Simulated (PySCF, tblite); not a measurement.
# C5H9BrCl radical: geometry, infrared bands and EPR parameters

Wanted: the infrared bands and EPR parameters of C5H9BrCl radical (`[CH2]C[C@@](C)(Cl)CBr`), by calculation.

Computed with tblite 0.8.0 and PySCF 2.14.0, with density-fitted response routines of our own, on a single molecule in the gas phase. Atoms are numbered from 0 throughout.

### 1 The molecule as given

16 atoms, charge 0, multiplicity 2; geometry from: force field or distance geometry start.

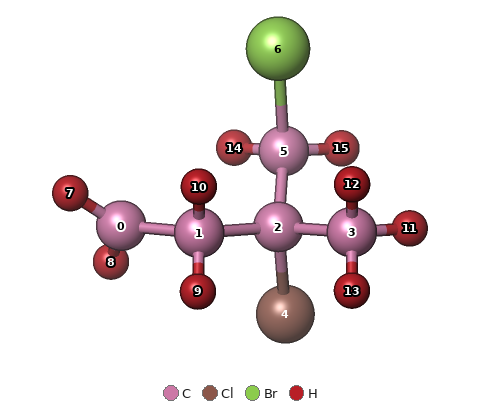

As it starts; carbon pink, chlorine brown, bromine green, hydrogen red, atoms numbered.

### 2 Geometry optimisation with GFN2-xTB

Job settings and geometry (Å):

```
{"job": {"kind": "relax", "xc": "GFN2-xTB", "basis": "xTB"}, "charge": 0, "multiplicity": 2}
C      2.103400     0.181900    -0.647900
C      0.697900    -0.315200    -0.885400
C     -0.234600    -0.301200     0.355800
C     -1.638000    -0.787400    -0.072700
Cl     0.374000    -1.497000     1.585000
C     -0.320400     1.059500     1.063400
Br    -0.964900     2.512600    -0.072200
H      2.596500     0.768600    -1.414600
H      2.696400    -0.188500     0.181000
H      0.774100    -1.344000    -1.262300
H      0.261600     0.271100    -1.689800
H     -2.336300    -0.796500     0.784900
H     -2.077500    -0.169700    -0.841800
H     -1.589400    -1.818700    -0.459000
H      0.657900     1.399900     1.435500
H     -1.008100     1.033400     1.928700
```

Launch:

```console
> OMP_NUM_THREADS=1 python probes_run.py task.json out
```

This one command runs all jobs of the session in turn.

The program printed:

```text
step      E/eV     max force
  0    -649.01566    1.257
  1    -649.06463    0.373
  2    -649.08229    0.292
  3    -649.09564    0.381
  4    -649.10802    0.315
  5    -649.11670    0.207
  6    -649.12193    0.219
  7    -649.12522    0.173
  8    -649.12732    0.118
  9    -649.12886    0.097
 10    -649.13022    0.081
 11    -649.13168    0.110
 12    -649.13339    0.118
 13    -649.13523    0.093
 14    -649.13694    0.102
 15    -649.13824    0.076
 16    -649.13921    0.080
 17    -649.13998    0.074
 18    -649.14061    0.060
 19    -649.14118    0.067
 20    -649.14176    0.066
 21    -649.14238    0.059
 22    -649.14302    0.062
 23    -649.14359    0.052
 24    -649.14405    0.055
 25    -649.14438    0.050
 26    -649.14460    0.037
 27    -649.14474    0.025
 28    -649.14483    0.023
 29    -649.14491    0.021
 30    -649.14499    0.029
 31    -649.14508    0.028
 32    -649.14515    0.021
 33    -649.14521    0.017
 34    -649.14525    0.016
 35    -649.14529    0.016
 36    -649.14533    0.019
 37    -649.14536    0.017
 38    -649.14539    0.014
 39    -649.14543    0.016
 40    -649.14547    0.020
 41    -649.14552    0.020
 42    -649.14556    0.014
 43    -649.14560    0.016
 44    -649.14564    0.020
 45    -649.14570    0.028
 46    -649.14577    0.025
 47    -649.14582    0.016
 48    -649.14585    0.013
 49    -649.14587    0.013
 50    -649.14590    0.014
 51    -649.14592    0.010
 52    -649.14593    0.009
```

Hardware: 1 thread of Arm Neoverse V2, shared host.

Relaxation path: (not every step is listed)

```
step  energy from step 0 (eV)  largest force (eV/Å)
   0                   0.0000                1.2573
   1                  -0.0490                0.3730
   2                  -0.0666                0.2924
   3                  -0.0800                0.3811
   4                  -0.0924                0.3150
   5                  -0.1010                0.2074
   6                  -0.1063                0.2195
   7                  -0.1096                0.1733
   8                  -0.1117                0.1181
  11                  -0.1160                0.1098
  14                  -0.1213                0.1017
  17                  -0.1243                0.0742
  20                  -0.1261                0.0664
  23                  -0.1279                0.0521
  26                  -0.1289                0.0366
  29                  -0.1292                0.0206
  32                  -0.1295                0.0215
  35                  -0.1296                0.0163
  38                  -0.1297                0.0141
  41                  -0.1299                0.0203
  44                  -0.1300                0.0205
  47                  -0.1302                0.0158
  48                  -0.1302                0.0134
  49                  -0.1302                0.0130
  50                  -0.1302                0.0137
  51                  -0.1303                0.0105
  52                  -0.1303                0.0086
```

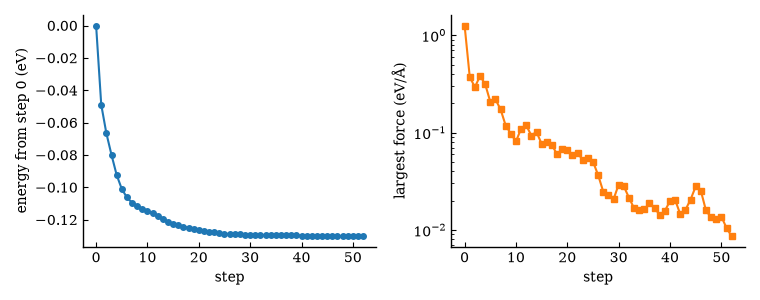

Energy and force, step by step.

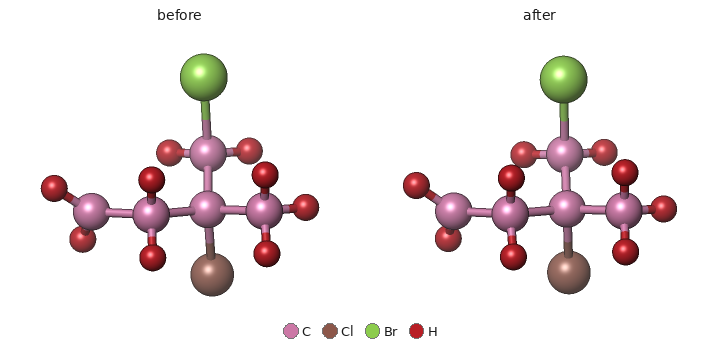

The geometry before (left) and after (right).

Close pairs (by a distance rule), those that changed most:

```
  bond  before (Å)  after (Å)  change (Å)
 C0–C1       1.510      1.473      -0.037
 C2–C3       1.546      1.519      -0.026
C3–H11       1.106      1.088      -0.018
C5–H15       1.106      1.089      -0.016
 C2–C5       1.536      1.520      -0.016
C3–H13       1.102      1.087      -0.015
 C0–H7       1.084      1.071      -0.013
 C1–C2       1.553      1.540      -0.013
```

The end geometry stands in the next job.

### 3 Harmonic vibrations with GFN2-xTB

Job settings and geometry (Å):

```
{"job": {"kind": "ir", "xc": "GFN2-xTB", "basis": "xTB"}, "charge": 0, "multiplicity": 2}
C      2.053023     0.176542    -0.588043
C      0.696964    -0.308356    -0.896854
C     -0.251035    -0.310611     0.316503
C     -1.642149    -0.793776    -0.057849
Cl     0.413122    -1.448023     1.559893
C     -0.275013     1.039926     1.014583
Br    -0.985574     2.436884    -0.136837
H      2.563967     0.836379    -1.259331
H      2.577837    -0.204446     0.266727
H      0.736343    -1.344045    -1.269128
H      0.246099     0.299884    -1.685202
H     -2.285528    -0.824852     0.819281
H     -2.085086    -0.122370    -0.791182
H     -1.594761    -1.791641    -0.486760
H      0.734520     1.350760     1.283577
H     -0.910329     1.016689     1.899211
```

The program printed:

```text
mode    cm-1     km/mol
  1      37.0      3.33
  2      77.0      2.88
  3     139.4      4.49
  4     152.6      3.97
  5     204.0      1.83
  6     216.5      0.55
  7     245.3      2.78
  8     281.5      4.51
  9     340.7      0.26
 10     386.6      2.16
 11     453.2     18.67
 12     517.5     23.66
 13     598.5     27.26
 14     650.3      3.32
 15     810.9      4.06
 16     826.4      1.65
 17     877.6      3.78
 18     969.4      1.97
 19    1014.9      0.83
 20    1079.5     13.58
 21    1099.8     20.56
 22    1130.4      5.95
 23    1146.9      6.14
 24    1220.6      3.25
 25    1235.4      5.51
 26    1246.5     13.87
 27    1304.4      5.29
 28    1391.6      1.29
 29    1408.9     27.75
 30    1419.8      9.74
 31    1437.9     18.18
 32    1476.5     12.49
 33    1486.8      5.66
 34    2839.1     14.54
 35    2970.2     20.92
 36    2990.5      8.16
 37    2999.6      7.87
 38    3027.7     23.63
 39    3033.0      9.31
 40    3045.8      7.76
 41    3139.4      8.23
 42    3187.7     23.63
```

Hardware: 1 thread of Arm Neoverse V2, shared host.

The strongest bands and the atoms that carry them (share of the mass-weighted mode):

```
cm⁻¹  km/mol                                  atoms
 453    18.7     H8 32 %, H7 14 %, C1 12 %, C3 11 %
 518    23.7     H8 30 %, C0 25 %, H7 11 %, C3 10 %
 598    27.3             C5 38 %, C2 22 %, Cl4 15 %
1100    20.6            H15 20 %, C2 17 %, H12 13 %
1409    27.8  H12 24 %, H11 21 %, H13 20 %, C3 15 %
2970    20.9                               H10 93 %
3028    23.6                               H12 89 %
3188    23.6              H7 63 %, H8 27 %, C0 10 %
```

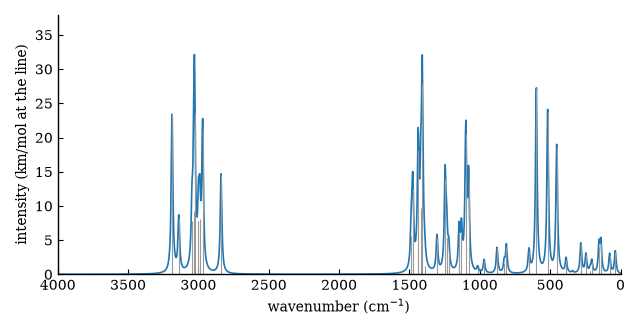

The infrared spectrum from these modes, unscaled. Lines are broadened to a width of 14 cm⁻¹ (Lorentzian).

### 4 EPR parameters: B3LYP/def2-TZVP-core+pcH-1

The job, as its differences from that of step 3:

```diff
@@ -1,2 +1,2 @@
-{"job": {"kind": "ir", "xc": "GFN2-xTB", "basis": "xTB"}, "charge": 0, "multiplicity": 2}
+{"job": {"kind": "epr", "basis": "pcH-1"}, "charge": 0, "multiplicity": 2}
 C      2.053023     0.176542    -0.588043
```

Method: UKS B3LYP, def2-TZVP-core on Br, pcH-1 on C Cl H, non-relativistic, mean-field spin-orbit, GIAO.

The program printed:

```text
UKS, coarse grid
  cycle   1  E = -3230.25026040  |g| = 1.58e+00
  cycle   2  E = -3230.25573588  |g| = 5.97e-01
  cycle   3  E = -3230.29073225  |g| = 3.24e-01
  cycle   4  E = -3230.32111262  |g| = 6.67e-02
  cycle   5  E = -3230.32295216  |g| = 1.78e-02
  cycle   6  E = -3230.32309424  |g| = 4.53e-03
  cycle   7  E = -3230.32310491  |g| = 1.68e-03
  cycle   8  E = -3230.32310633  |g| = 5.96e-04
UKS, final grid
  cycle   1  E = -3230.32309635  |g| = 7.01e-04
  cycle   2  E = -3230.32309610  |g| = 1.01e-03
  cycle   3  E = -3230.32309659  |g| = 8.43e-05
  cycle   4  E = -3230.32309659  |g| = 5.37e-05
  cycle   5  E = -3230.32309659  |g| = 1.73e-05
E = -3230.32309659 Eh   <S^2> = 0.7536 (exact 0.7500)
g shifts (ppm)      1          2          3
  rmc          -137       -137       -137
  gc             16         21         33
  oz_so         242        815       1206
  total         122        699       1102
hyperfine (MHz)  atom isotope    a_iso     a_fc   dipolar eigenvalues
    0   13C      89.05      89.15    -81.60    -80.89    162.48
    1   13C     -34.22     -34.23     -2.22     -0.33      2.55
    2   13C      39.28      39.27     -3.80     -3.24      7.04
    3   13C      -1.49      -1.49     -0.60     -0.38      0.97
    4  35Cl      -0.09      -0.09     -0.56      0.12      0.44
    5   13C       5.41       5.42     -2.00     -0.38      2.37
    6  79Br       0.17       0.17     -0.94     -0.07      1.01
    7    1H     -64.93     -64.95    -39.63     -0.06     39.69
    8    1H     -62.22     -62.24    -39.17     -0.40     39.57
    9    1H     138.96     138.96     -5.96     -3.09      9.05
   10    1H      12.64      12.64     -5.36     -4.04      9.40
   11    1H       1.98       1.98     -1.06     -0.60      1.66
   12    1H       0.50       0.50     -1.19     -1.04      2.23
   13    1H      -0.23      -0.23     -1.53     -0.86      2.38
   14    1H      -0.49      -0.50     -6.89     -3.90     10.79
   15    1H      -0.93      -0.93     -1.90     -1.12      3.02
```

Run time: 3.4 min. Hardware: 1 thread of Arm Neoverse V2, shared host; peak memory 1.5 GiB.

Principal g values 2.00244, 2.00302, 2.00342; g(iso) = 2.00296, against 2.00232 for a free electron.

Mean a(iso) over the nuclei that a row names, and the largest dipolar term of the row (other rows stand at the frozen geometry):

```
       nuclei  isotope  a(iso) (MHz)  a(iso) (G, at g = 2.0023)  largest dipolar term (MHz)
           H9       1H         139.0                       49.6                         9.0
           C0      13C          89.1                       31.8                       162.5
       H7, H8       1H         -63.6                      -22.7                        39.7
           C2      13C          39.3                       14.0                         7.0
           C1      13C         -34.2                      -12.2                         2.5
          H10       1H          12.6                        4.5                         9.4
           C5      13C           5.4                        1.9                         2.4
           C3      13C          -1.5                       -0.5                         1.0
          H15       1H          -0.9                       -0.3                         3.0
H11, H12, H13       1H           0.7                        0.3                         2.4
          H14       1H          -0.5                       -0.2                        10.8
          Br6     79Br           0.2                        0.1                         1.0
          Cl4     35Cl          -0.1                        0.0                        -0.6
```

Mulliken spin populations:

C0 1.08; C1 -0.09; C2 0.02; C3 0.00; Cl4 0.00; C5 0.01; Br6 0.00; H7 -0.05; H8 -0.04; H9 0.06; H10 0.00; H11 0.00; H12 0.00; H13 0.00; H14 0.00; H15 0.00

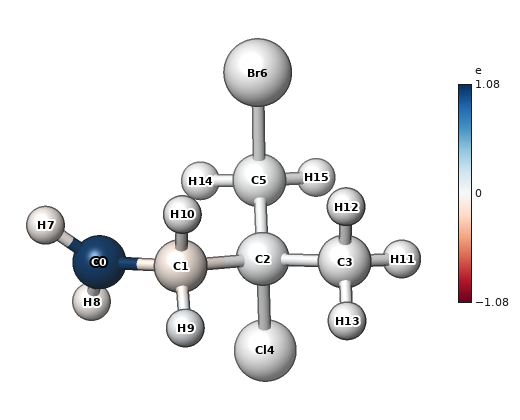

Mulliken spin populations, as colours on the atoms.

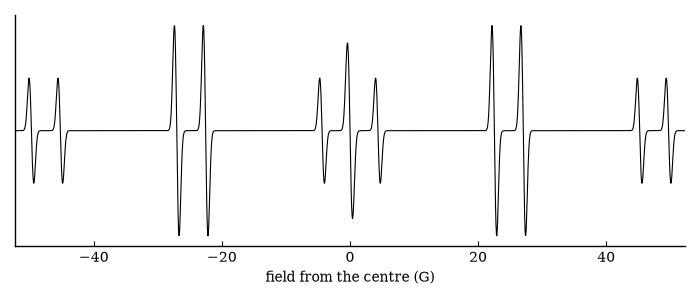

First-order isotropic spectrum (first derivative, main isotopes with spin only, couplings over 0.8 MHz, Gaussian width 0.3 G; couplings of the frozen geometry, rotation of groups not averaged beyond the rows shown).

Orbitals, density, ELF and potential are computed afterwards from the orbital file.

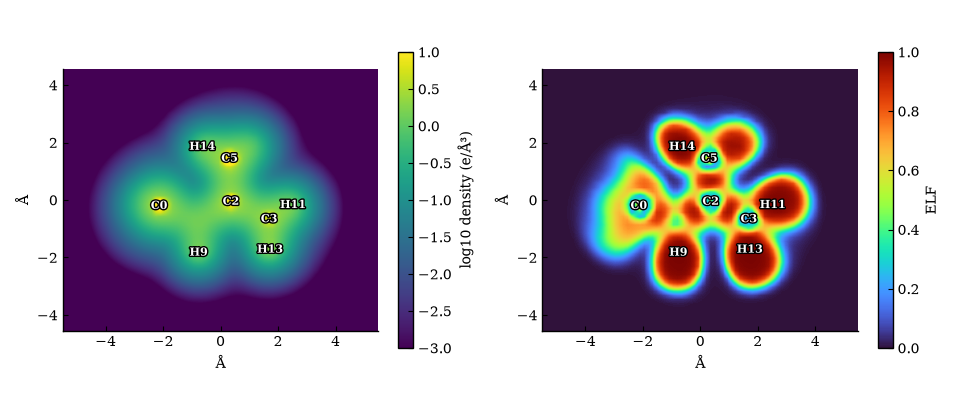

Density (left) and ELF (right) in a plane through or near 8 of the atoms.

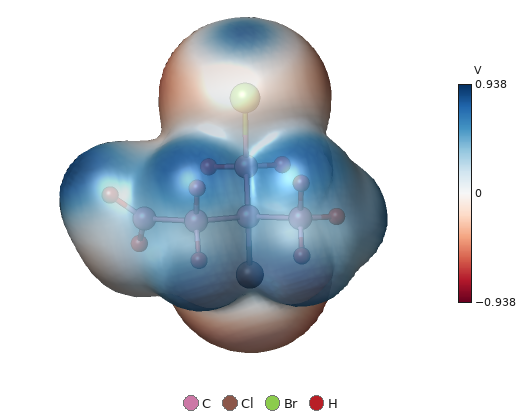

Electrostatic potential on the surface of density 0.002 e/bohr³; red is low, blue high. It runs from -0.50 V near Cl4 to 0.94 V near H15.

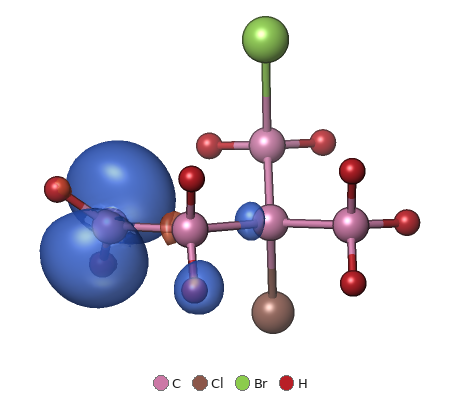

Spin density at ±0.04 e/Å³ (alpha excess blue, beta excess red).

### 5 Outcome

```
                                                                  quantity                 value
                                 strongest single infrared mode (GFN2-xTB)  1409 cm⁻¹, 28 km/mol
                                              zero-point energy (GFN2-xTB)         77.4 kcal/mol
                                                            g(iso) (B3LYP)               2.00296
                                                                      ⟨S²⟩    0.754 (exact 0.75)
                                        largest a(iso) (averaged by class)   1H on H9, 139.0 MHz
potential on the surface of density 0.002 e/bohr³, 1st and 99th percentile    -0.50 V and 0.94 V
```

In words: Relaxing lowered the energy by 0.130 eV in 52 steps; the close pair that moved most is C0–C1, from 1.510 to 1.473 Å. All 42 modes are real, so the xTB geometry is a minimum. The strongest single mode, at 1409 cm⁻¹, is spread over several atoms, H12, H11, H13, C3 among them. GFN2-xTB is a fitted tight-binding method: band positions and strengths are rough. Its intensities can rank the bands wrongly. C0 carries the largest spin population, 1.08 e. The isotropic g lies 0.6 ppt above the free-electron value. The hyperfine terms hold no scalar relativity, which the heavier nuclei need.
